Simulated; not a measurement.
# Na on the Al(111) surface

Na atoms on one face of an Al(111) slab of four planes, one for every four atoms of the outermost plane. The atoms were relaxed with PBE. Deeper planes are drawn paler.

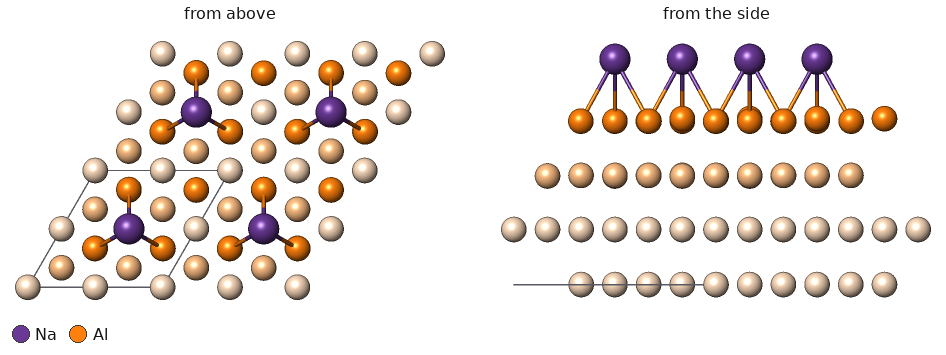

Each Na sits in a hollow between three atoms, 2.61 Å above the outermost plane of Al, with Na–Al distances of 3.12 Å. No atom of the second plane lies below it, which makes it the fcc hollow. Whether another site would be lower in energy isn't told by this run.

Measured cost: 51 s on 2 threads of Arm Neoverse V1, shared host (relaxation of atoms and DOS, PBE, NaAl16, 17 atoms, k-mesh 6×6×1, cutoff 420 eV).
